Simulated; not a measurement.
# InS: electron bands

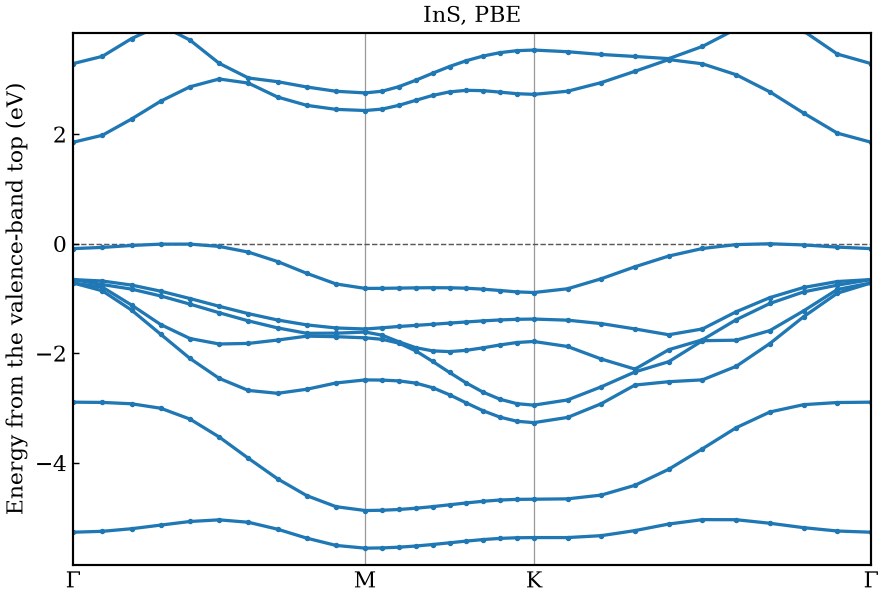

A single layer of InS with a hexagonal cell, 5.2 Å from its lowest to its highest nuclei, a = 3.875 Å in the plane. These bands were computed with PBE (a plane-wave cutoff of 420 eV and 6 × 6 × 1 k-points). Dots are the computed points. Zero is the top of the valence band.

Along this path the valence-band top lies between Γ and K (about 30 % of the way from Γ) and the conduction-band bottom at Γ. That makes an indirect gap of 1.85 eV. Vertical transitions start at 1.94 eV, at Γ. Another maximum, between Γ and M (about 40 % of the way from Γ), lies only 6 meV lower. The uppermost set of filled bands, six in number, spans 4.9 eV on these lines. A gap of 0.2 eV parts them from the next set. Gaps from PBE tend to fall short of measured ones, often by a third or more. Spin–orbit coupling is left out.

```
point  highest filled (eV)  lowest empty (eV)  difference (eV)
    Γ                −0.09               1.85             1.94
    M                −0.82               2.43             3.25
    K                −0.89               2.73             3.62
```

Cost of the run (SCF and bands, PBE, InS, 4 atoms, k-mesh 6×6×1, cutoff 420 eV): 2.2 s of wall time on 8 threads of Intel Xeon Platinum 8581C at 2.10GHz (Emerald Rapids), shared host.
